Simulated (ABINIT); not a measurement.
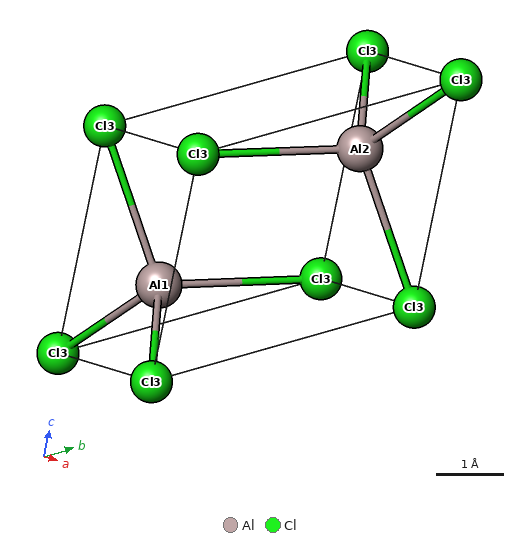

Figure 1. The structure as given in the input (ball-and-stick view of the cell of the calculation, seen slightly off an axis; atoms are numbered from 1 in the order of the input). An atom can appear more than once, as a periodic image. Near neighbours in the periodic cell (some may lie outside the picture): Al has 4 Cl at 2.55 to 2.59 Å; Cl has 8 Al at 2.55 to 2.59 Å.

# Phonon calculation of Al$_{2}$Cl (part 1 of 3)

The run: phonon calculation of Al$_{2}$Cl (3 atoms in the cell). Method and program: Kohn-Sham DFT of a periodic cell, RPBE, unnamed-code PAW PBE default generated set, frozen core, no spin polarisation (ABINIT 10.8.3).

The structure was made by swapping elements on the sites of another compound; it need not be a known phase.

### Input
```
ndtset 2

pp_dirpath "./"
pseudos "Al.GGA_PBE-dft.xml, Cl.GGA_PBE-dft.xml"

acell 7.917534612 7.917534612 7.917534612
rprim
     0.0000000000     0.7071067812     0.7071067812
     0.7071067812     0.0000000000     0.7071067812
     0.7071067812     0.7071067812     0.0000000000
ntypat 2
znucl 13 17
natom 3
typat 1 1 2
chkprim 0
chksymtnons 0
tolsym 1.0e-6
xred
   0.2513110000   0.2506800000   0.2479270000
   0.7579100000   0.7462820000   0.7481180000
   0.0001620000   0.0003670000  -0.0020020000

ecut 12.0
pawecutdg 24.0
pawxcdev 0

ngkpt 6 6 6
nshiftk 1
shiftk 0.0 0.0 0.0

ixc 15

nband 15
occopt 3
tsmear 0.05 eV

nstep 80

prteig 0
prtebands 0
prtwf 0
prtden 0
prtpot 0

kptopt1 1
tolvrs1 1.0e-11
prtwf1 1
tolwfr1 1.0e-14
nbdbuf1 4
nline1 6

rfphon2 1
rfatpol2 1 3
rfdir2 1 1 1
getwfk2 1
kptopt2 2
nqpt2 1
qpt2 0.0 0.0 0.0
tolvrs2 1.0e-8
```

### File mrgddb.in
```
merged_DDB
Al2Cl
2
runo_DS1_DDB
runo_DS2_DDB
```

### File anaddb.abi
```
ddb_filepath "merged_DDB"
output_file "anaddb.abo"
outdata_prefix "ana"
asr 2
chneut 0
dipdip 0
dieflag 0
enunit 0
eivec 1
nph1l 1
qph1l 0.0 0.0 0.0 1.0
```

Machine: 1 thread of Arm Neoverse V1, 112 GiB of memory available, shared host.

Launched with:
```bash
abinit run.abi > log 2>&1
mrgddb < mrgddb.in > mrgddb.log 2>&1
anaddb anaddb.abi > anaddb.log 2>&1
```

### The program's output
```
.Version 10.8.3 of ABINIT
 DATASET    1 : space group P1 (#  1); Bravais aP (primitive triclinic)
================================================================================
 Values of the parameters that define the memory need for DATASET  1.
     intxc =       0    ionmov =       0      iscf =      17    lmnmax =      18
     lnmax =       6     mgfft =      27  mpssoang =       3    mqgrid =    3001
     natom =       3  nloc_mem =       2    nspden =       1   nspinor =       1
    nsppol =       1      nsym =       1    n1xccc =       1    ntypat =       2
    occopt =       3   xclevel =       2
       mpw =         708          nfft =       19683          nkpt =         112
 PAW method is used; the additional fine FFT grid is defined by:
   mgfftf=        36    nfftf =     46656
================================================================================
================================================================================

 DATASET    2 : space group P1 (#  1); Bravais aP (primitive triclinic)
================================================================================
 Values of the parameters that define the memory need for DATASET  2 (RF).
     intxc =       0      iscf =       7    lmnmax =      18     lnmax =       6
     mgfft =      27  mpssoang =       3    mqgrid =    3001     natom =       3
  nloc_mem =       2    nspden =       1   nspinor =       1    nsppol =       1
      nsym =       1    n1xccc =       1    ntypat =       2    occopt =       3
   xclevel =       2
      nfft =       19683          nkpt =         112
================================================================================
================================================================================

--------------------------------------------------------------------------------
------------- Echo of variables that govern the present computation ------------
--------------------------------------------------------------------------------
 -outvars: echo values of preprocessed input variables --------
            acell      7.9175346120E+00  7.9175346120E+00  7.9175346120E+00 Bohr
              amu      2.69815390E+01  3.54527000E+01
          chkprim           0
      chksymtnons           0
             ecut      1.20000000E+01 Hartree
           getwfk1          0
           getwfk2          1
             iscf1         17
             iscf2          7
                       outvar_i_n : Printing only first  50 k-points.
              ixc          15
           jdtset        1    2
                       outvar_i_n : Printing only first  50 k-points.
           kptopt1          1
           kptopt2          2
         kptrlatt        6    0    0      0    6    0      0    0    6
          kptrlen      4.75052077E+01
            natom           3
            nband          15
           nbdbuf1          4
           nbdbuf2          2
           ndtset           2
            ngfft          27      27      27
          ngfftdg          36      36      36
             nkpt         112
            nline1          6
            nline2          4
             nqpt1          0
             nqpt2          1
            nstep          80
             nsym           1
           ntypat           2
                       prtocc : prtvol=0, do not print more k-points.
           occopt           3
        optdriver1          0
        optdriver2          1
        pawecutdg      2.40000000E+01 Hartree
         pawxcdev           0
           prtden           0
        prtebands           0
           prteig           0
            prtwf1          1
            prtwf2          0
           rfphon1          0
           rfphon2          1
            rprim      0.0000000000E+00  7.0710678120E-01  7.0710678120E-01
                       7.0710678120E-01  0.0000000000E+00  7.0710678120E-01
                       7.0710678120E-01  7.0710678120E-01  0.0000000000E+00
          spgroup           1
           tolsym      1.00000000E-06
           tolvrs1     1.00000000E-11
           tolvrs2     1.00000000E-08
           tolwfr1     1.00000000E-14
           tolwfr2     0.00000000E+00
           tsmear      1.83746611E-03 Hartree
            typat      1  1  2
           useylm           1
                       outvars : Printing only first  50 k-points.
           xangst      1.4771835979E+00  1.4790530118E+00  1.4872091075E+00
                       4.4273409091E+00  4.4617902668E+00  4.4563508945E+00
                      -4.8438854299E-03 -5.4512227468E-03  1.5672265397E-03
            xcart      2.7914724377E+00  2.7950051179E+00  2.8104179052E+00
                       8.3664617843E+00  8.4315616355E+00  8.4212827116E+00
                      -9.1536168478E-03 -1.0301318043E-02  2.9616289373E-03
             xred      2.5131100000E-01  2.5068000000E-01  2.4792700000E-01
                       7.5791000000E-01  7.4628200000E-01  7.4811800000E-01
                       1.6200000000E-04  3.6700000000E-04 -2.0020000000E-03
            znucl       13.00000   17.00000

================================================================================

 chkinp: Checking input parameters for consistency, jdtset=   1.

 chkinp: Checking input parameters for consistency, jdtset=   2.

================================================================================
== DATASET  1 ==================================================================

--- !DatasetInfo
iteration_state: {dtset: 1, }
dimensions: {natom: 3, nkpt: 112, mband: 15, nsppol: 1, nspinor: 1, nspden: 1, mpw: 708, }
cutoff_energies: {ecut:  12.0, pawecutdg:  24.0, }
electrons: {nelect:   1.30000000E+01, charge:   0.00000000E+00, occopt:   3.00000000E+00, tsmear:   1.83746611E-03, }
meta: {optdriver: 0, ionmov: 0, optcell: 0, iscf: 17, paral_kgb: 0, }
...

 Exchange-correlation functional for the present dataset will be:
  GGA: RPBE functional - ixc=15
  Hammer, L. B. Hansen, and J. K. Norskov, PRB 59, 7413 (1999)

 Real(R)+Recip(G) space primitive vectors, cartesian coordinates (Bohr,Bohr^-1):
 R(1)=  0.0000000  5.5985424  5.5985424  G(1)= -0.0893090  0.0893090  0.0893090
 R(2)=  5.5985424  0.0000000  5.5985424  G(2)=  0.0893090 -0.0893090  0.0893090
 R(3)=  5.5985424  5.5985424  0.0000000  G(3)=  0.0893090  0.0893090 -0.0893090
 Unit cell volume ucvol=  3.5095781E+02 bohr^3
 Angles (23,13,12)=  6.00000000E+01  6.00000000E+01  6.00000000E+01 degrees

 Coarse grid specifications (used for wave-functions):

 getcut: wavevector=  0.0000  0.0000  0.0000  ngfft=  27  27  27
         ecut(hartree)=     12.000   => boxcut(ratio)=   2.10896

 Fine grid specifications (used for densities):

 getcut: wavevector=  0.0000  0.0000  0.0000  ngfft=  36  36  36
         ecut(hartree)=     24.000   => boxcut(ratio)=   2.06178

--- Pseudopotential description ------------------------------------------------
- pspini: atom type   1  psp file is ./Al.GGA_PBE-dft.xml
 Pseudopotential format is: paw10
 basis_size (lnmax)=  5 (lmn_size= 13), orbitals=   0   0   1   1   2
 Spheres core radius: rc_sph= 2.63805767
 Shapefunction is NUMERIC type: directly read from atomic data file
 Radius for shape functions =  2.63805767
 Compensation charge density is not taken into account in XC energy/potential

- pspini: atom type   2  psp file is ./Cl.GGA_PBE-dft.xml
 Pseudopotential format is: paw10
 basis_size (lnmax)=  6 (lmn_size= 18), orbitals=   0   0   1   1   2   2
 Spheres core radius: rc_sph= 2.42073917
 Shapefunction is NUMERIC type: directly read from atomic data file
 Radius for shape functions =  2.42073917
 Compensation charge density is not taken into account in XC energy/potential

   5.56164300E+02                                ecore*ucvol(ha*bohr**3)
--------------------------------------------------------------------------------

================================================================================

--- !BeginCycle
iteration_state: {dtset: 1, }
solver: {iscf: 17, nstep: 80, nline: 6, wfoptalg: 10, }
tolerances: {tolwfr: 1.00E-14, tolvrs: 1.00E-11, }
...

     iter   Etot(hartree)      deltaE(h)  residm     nres2
 ETOT  1  -19.090537402345    -1.909E+01 1.399E-01 2.121E-01
 ETOT  2  -19.164892020203    -7.435E-02 1.931E-04 1.322E-01
 ETOT  3  -19.163998339105     8.937E-04 2.988E-05 2.450E-02
 ETOT  4  -19.163873717944     1.246E-04 1.748E-05 3.684E-03
 ETOT  5  -19.163847865379     2.585E-05 1.276E-06 1.067E-04
 ETOT  6  -19.163848746021    -8.806E-07 3.104E-08 5.110E-06
 ETOT  7  -19.163848760345    -1.432E-08 6.145E-09 2.067E-06
 ETOT  8  -19.163848747757     1.259E-08 8.075E-10 2.070E-08
 ETOT  9  -19.163848748216    -4.588E-10 4.791E-11 1.782E-08
 ETOT 10  -19.163848748086     1.297E-10 8.176E-12 1.602E-10
 ETOT 11  -19.163848748089    -2.927E-12 6.812E-13 5.070E-11
 ETOT 12  -19.163848748089    -1.421E-14 7.330E-14 1.384E-12
 ETOT 13  -19.163848748089     2.487E-14 9.988E-15 3.606E-13

 At SCF step   13  max residual=  9.99E-15 < tolwfr=  1.00E-14 AND nres2   =  3.61E-13 < tolvrs=  1.00E-11 =>converged.

 Cartesian components of stress tensor (hartree/bohr^3)
  sigma(1 1)= -7.33395120E-04  sigma(3 2)=  8.93270972E-06
  sigma(2 2)= -7.33335657E-04  sigma(3 1)= -1.43842120E-05
  sigma(3 3)= -7.33279709E-04  sigma(2 1)= -4.78564876E-06

--- !ResultsGS
iteration_state: {dtset: 1, }
comment   : Summary of ground state results
lattice_vectors:
- [  0.0000000,   5.5985424,   5.5985424, ]
- [  5.5985424,   0.0000000,   5.5985424, ]
- [  5.5985424,   5.5985424,   0.0000000, ]
lattice_lengths: [   7.91753,    7.91753,    7.91753, ]
lattice_angles: [ 60.000,  60.000,  60.000, ] # degrees, (23, 13, 12)
lattice_volume:   3.5095781E+02
convergence: {deltae:  2.487E-14, res2:  3.606E-13, residm:  9.988E-15, diffor: null, }
etotal    :  -1.91638487E+01
entropy   :   0.00000000E+00
fermie    :   1.84330539E-01
cartesian_stress_tensor: # hartree/bohr^3
- [ -7.33395120E-04,  -4.78564876E-06,  -1.43842120E-05, ]
- [ -4.78564876E-06,  -7.33335657E-04,   8.93270972E-06, ]
- [ -1.43842120E-05,   8.93270972E-06,  -7.33279709E-04, ]
pressure_GPa:   2.1576E+01
xred      :
- [  2.5131E-01,   2.5068E-01,   2.4793E-01, Al]
- [  7.5791E-01,   7.4628E-01,   7.4812E-01, Al]
- [  1.6200E-04,   3.6700E-04,  -2.0020E-03, Cl]
cartesian_forces: # hartree/bohr
- [ -5.22345138E-04,   9.20760794E-04,   3.54697562E-04, ]
- [  3.01881866E-04,  -4.48601263E-04,  -5.79544032E-05, ]
- [  2.20463273E-04,  -4.72159531E-04,  -2.96743159E-04, ]
force_length_stats: {min:   5.43814736E-04, max:   1.11644760E-03, mean:   7.53308297E-04, }
...

 Integrated electronic density in atomic spheres:
 ------------------------------------------------
 Atom  Sphere_radius  Integrated_density
    1        2.63806          2.03165347
    2        2.63806          2.04365886
    3        2.42074          6.45420946

================================================================================

 ----iterations are completed or convergence reached----

 Mean square residual over all n,k,spin=   58.168E-16; max=  99.881E-16
 reduced coordinates (array xred) for    3 atoms
       0.251311000000      0.250680000000      0.247927000000
       0.757910000000      0.746282000000      0.748118000000
       0.000162000000      0.000367000000     -0.002002000000
 rms dE/dt=  3.1292E-03; max dE/dt=  4.3070E-03; dE/dt below (all hartree)
    1      -0.007138470828      0.000935955613     -0.002236731498
    2       0.002838210265     -0.001368264699      0.000815230221
    3       0.004306971203      0.000424429728      0.001402947629

 cartesian coordinates (angstrom) at end:
    1      1.47718359788303     1.47905301177065     1.48720910754341
    2      4.42734090912562     4.46179026678844     4.45635089452588
    3     -0.00484388542989    -0.00545122274678     0.00156722653970

 cartesian forces (hartree/bohr) at end:
    1     -0.00052234513841     0.00092076079443     0.00035469756228
    2      0.00030188186587    -0.00044860126348    -0.00005795440316
    3      0.00022046327254    -0.00047215953095    -0.00029674315912
 frms,max,avg= 4.5968406E-04 9.2076079E-04   9.867E-07  1.180E-07 -5.175E-07 h/b
```

Timing: the RPBE phonon run behind this took 20 min on one thread of Arm Neoverse V1. The machine was shared with other jobs.
